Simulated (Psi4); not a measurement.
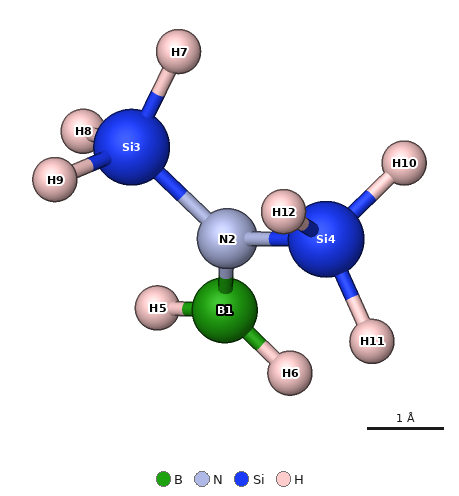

*The structure (ball-and-stick view, seen at a tilt; atoms are numbered from 1 in the order of the input).*

Bond lengths as drawn: B–H 1.20 Å, B–N 1.41 Å, H–Si 1.48 to 1.49 Å and N–Si 1.75 Å.

# Run report: BSi2NH8, single-point calculation (part 1 of 2)

The run: single-point calculation of BSi2NH8. Method and program: CCSD(T)/def2-TZVPP, RHF (Psi4 1.11).

The geometry was optimised with PBE0/def2-TZVP.

**Input (job.in)**
```
memory 5.5 GB

molecule geom {
  0 1
  B     -1.126806     0.728624    -1.027436
  N     -0.193241     0.124819    -0.161548
  Si    -0.638439    -0.284824     1.485305
  Si     1.434222    -0.231079    -0.712102
  H     -2.229979     0.982026    -0.630208
  H     -0.812641     0.985624    -2.156208
  H      0.543448    -0.052715     2.357943
  H     -1.770501     0.566440     1.916699
  H     -1.012858    -1.719264     1.583084
  H      2.376057     0.832675    -0.277614
  H      1.441667    -0.344672    -2.188339
  H      1.864837    -1.513439    -0.093730
  units angstrom
  symmetry c1
}

set {
  basis def2-TZVPP
  scf_type df
  num_frozen_docc 12
  cc_type df
}

energy('ccsd(t)')
print_variables()
```

Launch command:
```bash
psi4 -i job.in -o job.out -n 2
```

**What the program printed**
```
Psi4 1.11 release

    For method 'CCSD(T)', SCF Algorithm Type (re)set to DISK_DF.

   => Loading Basis Set <=

    Name: DEF2-TZVPP
    Role: ORBITAL
    Keyword: BASIS

         ---------------------------------------------------------
                                   SCF
                              RHF Reference
                        2 Threads,   5245 MiB Core
         ---------------------------------------------------------

  ==> Geometry <==

    Molecular point group: c1
    Full point group: C1

    Geometry (in Angstrom), charge = 0, multiplicity = 1:

       Center              X                  Y                   Z               Mass
    ------------   -----------------  -----------------  -----------------  -----------------
         B           -1.211670680223     0.783991142361    -1.123741303628    11.009305360000
         N           -0.278105680223     0.180186142361    -0.257853303628    14.003074004430
         SI          -0.723303680223    -0.229456857639     1.388999696372    27.976926534650
         SI           1.349357319777    -0.175711857639    -0.808407303628    27.976926534650
         H           -2.314843680223     1.037393142361    -0.726513303628     1.007825032230
         H           -0.897505680223     1.040991142361    -2.252513303628     1.007825032230
         H            0.458583319777     0.002652142361     2.261637696372     1.007825032230
         H           -1.855365680223     0.621807142361     1.820393696372     1.007825032230
         H           -1.097722680223    -1.663896857639     1.486778696372     1.007825032230
         H            2.291192319777     0.888042142361    -0.373919303628     1.007825032230
         H            1.356802319777    -0.289304857639    -2.284644303628     1.007825032230
         H            1.779972319777    -1.458071857639    -0.190035303628     1.007825032230

  Running in c1 symmetry.

  Rotational constants: A =      0.21838  B =      0.10551  C =      0.07484 [cm^-1]
  Rotational constants: A =   6546.95153  B =   3163.14480  C =   2243.67111 [MHz]
  Nuclear repulsion =  209.548604226751820

  Charge       = 0
  Multiplicity = 1
  Electrons    = 48
  Nalpha       = 24
  Nbeta        = 24

  ==> Algorithm <==

  SCF Algorithm Type is DISK_DF.
  DIIS enabled.
  MOM disabled.
  Fractional occupation disabled.
  Guess Type is SAD.
  Energy threshold   = 1.00e-08
  Density threshold  = 1.00e-08
  Integral threshold = 1.00e-12

  ==> Primary Basis <==

  Basis Set: DEF2-TZVPP
    Blend: DEF2-TZVPP
    Number of shells: 98
    Number of basis functions: 258
    Number of Cartesian functions: 288
    Spherical Harmonics?: true
    Max angular momentum: 3

   => Loading Basis Set <=

    Name: (DEF2-TZVPP AUX)
    Role: JKFIT
    Keyword: DF_BASIS_SCF

  ==> Integral Setup <==

  ==> DiskDFJK: Density-Fitted J/K Matrices <==

    J tasked:                  Yes
    K tasked:                  Yes
    wK tasked:                  No
    Integrals threads:           2
    Memory [MiB]:             3933
    Algorithm:                Core
    Integral Cache:           SAVE
    Schwarz Cutoff:          1E-12
    Fitting Condition:       1E-10

   => Auxiliary Basis Set <=

  Basis Set: (DEF2-TZVPP AUX)
    Blend: DEF2-UNIVERSAL-JKFIT
    Number of shells: 174
    Number of basis functions: 552
    Number of Cartesian functions: 652
    Spherical Harmonics?: true
    Max angular momentum: 4

  Minimum eigenvalue in the overlap matrix is 2.3070013024E-04.
  Reciprocal condition number of the overlap matrix is 2.9864001762E-05.
    Using symmetric orthogonalization.

  ==> Pre-Iterations <==

  SCF Guess: Superposition of Atomic Densities via on-the-fly atomic UHF (no occupation information).

   -------------------------
    Irrep   Nso     Nmo
   -------------------------
     A        258     258
   -------------------------
    Total     258     258
   -------------------------

  ==> Iterations <==

                           Total Energy        Delta E     RMS |[F,P]|

   @DF-RHF iter SAD:  -660.92317230720960   -6.60923e+02   0.00000e+00
   @DF-RHF iter   1:  -661.64188437724954   -7.18712e-01   1.95519e-03 ADIIS/DIIS
   @DF-RHF iter   2:  -661.73634613264960   -9.44618e-02   1.18107e-03 ADIIS/DIIS
   @DF-RHF iter   3:  -661.77803706766713   -4.16909e-02   2.16852e-04 ADIIS/DIIS
   @DF-RHF iter   4:  -661.78049086253475   -2.45379e-03   4.08422e-05 DIIS
   @DF-RHF iter   5:  -661.78061445721937   -1.23595e-04   7.77392e-06 DIIS
   @DF-RHF iter   6:  -661.78061989970786   -5.44249e-06   1.97940e-06 DIIS
   @DF-RHF iter   7:  -661.78062023022756   -3.30520e-07   5.97655e-07 DIIS
   @DF-RHF iter   8:  -661.78062026695807   -3.67305e-08   1.47426e-07 DIIS
   @DF-RHF iter   9:  -661.78062026984048   -2.88242e-09   3.58927e-08 DIIS
   @DF-RHF iter  10:  -661.78062027000340   -1.62913e-10   9.73864e-09 DIIS
  Energy and wave function converged.

  ==> Post-Iterations <==

    Orbital Energies [Eh]
    ---------------------

    Doubly Occupied:

       1A    -68.790016     2A    -68.790004     3A    -15.545894
       4A     -7.604384     5A     -6.137889     6A     -6.137875
       7A     -4.244536     8A     -4.244498     9A     -4.244444
      10A     -4.244429    11A     -4.244148    12A     -4.244134
      13A     -1.147850    14A     -0.747405    15A     -0.744904
      16A     -0.654036    17A     -0.570824    18A     -0.549485
      19A     -0.537079    20A     -0.489310    21A     -0.484817
      22A     -0.477565    23A     -0.449697    24A     -0.421075

    Virtual:

      25A      0.095074    26A      0.110955    27A      0.138121
      28A      0.138266    29A      0.148701    30A      0.155399
      31A      0.163362    32A      0.174583    33A      0.182301
      34A      0.183651    35A      0.229356    36A      0.241037
      37A      0.252577    38A      0.272508    39A      0.282051
      40A      0.286548    41A      0.290581    42A      0.292767
      43A      0.334418    44A      0.358744    45A      0.373490
      46A      0.377906    47A      0.385884    48A      0.409252
      49A      0.416696    50A      0.436401    51A      0.446313
      52A      0.468417    53A      0.489906    54A      0.509384
      55A      0.528480    56A      0.539814    57A      0.557156
      58A      0.560312    59A      0.568199    60A      0.585742
      61A      0.659138    62A      0.675448    63A      0.675704
      64A      0.713382    65A      0.722234    66A      0.741038
      67A      0.761695    68A      0.796550    69A      0.818416
      70A      0.821906    71A      0.830059    72A      0.855784
      73A      0.863898    74A      0.875176    75A      0.882517
      76A      0.925414    77A      0.929556    78A      0.942737
      79A      0.960000    80A      0.990902    81A      0.997343
      82A      1.027799    83A      1.064473    84A      1.072134
      85A      1.078307    86A      1.082248    87A      1.124984
      88A      1.145471    89A      1.147587    90A      1.178219
      91A      1.193094    92A      1.198513    93A      1.208658
      94A      1.217468    95A      1.226649    96A      1.230780
      97A      1.276326    98A      1.279140    99A      1.317276
     100A      1.344958   101A      1.364056   102A      1.372608
     103A      1.439564   104A      1.444682   105A      1.450233
     106A      1.471940   107A      1.495757   108A      1.507300
     109A      1.510622   110A      1.528352   111A      1.569074
     112A      1.580568   113A      1.609451   114A      1.610541
     115A      1.623020   116A      1.625288   117A      1.633715
     118A      1.652480   119A      1.671749   120A      1.683191
     121A      1.700721   122A      1.701656   123A      1.755661
     124A      1.774806   125A      1.792975   126A      1.814477
     127A      1.837088   128A      1.841668   129A      1.896216
     130A      1.912677   131A      1.941419   132A      1.948669
     133A      1.969127   134A      1.994269   135A      2.047056
     136A      2.085597   137A      2.146252   138A      2.180024
     139A      2.184059   140A      2.264939   141A      2.286275
     142A      2.301245   143A      2.353001   144A      2.425761
     145A      2.462447   146A      2.552499   147A      2.593219
     148A      2.651508   149A      2.858190   150A      2.895886
     151A      2.932160   152A      3.008358   153A      3.019806
     154A      3.040193   155A      3.136214   156A      3.148741
     157A      3.182220   158A      3.184615   159A      3.314169
     160A      3.346941   161A      3.442748   162A      3.458915
     163A      3.493330   164A      3.510266   165A      3.517699
     166A      3.526812   167A      3.537469   168A      3.615330
     169A      3.625452   170A      3.657227   171A      3.665647
     172A      3.669775   173A      3.681681   174A      3.696785
     175A      3.704588   176A      3.797884   177A      3.801829
     178A      3.809706   179A      3.831162   180A      3.855890
     181A      3.887775   182A      3.888652   183A      3.910436
     184A      3.926488   185A      3.960301   186A      3.987252
     187A      4.016338   188A      4.022796   189A      4.041542
     190A      4.046907   191A      4.069568   192A      4.070801
     193A      4.126778   194A      4.136517   195A      4.158054
     196A      4.164316   197A      4.201514   198A      4.234772
     199A      4.235228   200A      4.248602   201A      4.252866
     202A      4.275211   203A      4.302545   204A      4.304038
     205A      4.311320   206A      4.317515   207A      4.413414
     208A      4.413906   209A      4.443143   210A      4.476488
     211A      4.481833   212A      4.508310   213A      4.509447
     214A      4.549554   215A      4.569987   216A      4.580485
     217A      4.608606   218A      4.697087   219A      4.745159
     220A      4.820315   221A      4.838621   222A      4.848356
     223A      4.868767   224A      4.889579   225A      4.906571
     226A      4.917221   227A      4.932308   228A      5.009916
     229A      5.051843   230A      5.090835   231A      5.128719
     232A      5.133212   233A      5.148106   234A      5.271093
     235A      5.301086   236A      5.316728   237A      5.471296
     238A      5.482439   239A      5.575585   240A      5.745558
     241A      5.781862   242A      5.844327   243A      5.845417
     244A      5.855725   245A      5.944156   246A      5.993869
     247A      6.030069   248A      6.073940   249A      7.305997
     250A      7.337951   251A      7.409253   252A      7.426803
     253A      7.542677   254A      7.577884   255A     12.834943
     256A     12.919153   257A     16.790083   258A     33.648717

    Final Occupation by Irrep:
              A
    DOCC [    24 ]
    NA   [    24 ]
    NB   [    24 ]

  @DF-RHF Final Energy:  -661.78062027000340

   => Energetics <=

    Nuclear Repulsion Energy =            209.5486042267518201
    One-Electron Energy =               -1331.1658570704835256
    Two-Electron Energy =                 459.8366325737283091
    Total Energy =                       -661.7806202700032827

Computation Completed

Properties will be evaluated at   0.000000,   0.000000,   0.000000 [a0]

Properties computed using the SCF density matrix

 Multipole Moments:

 ------------------------------------------------------------------------------------
     Multipole            Electronic (a.u.)      Nuclear  (a.u.)        Total (a.u.)
```
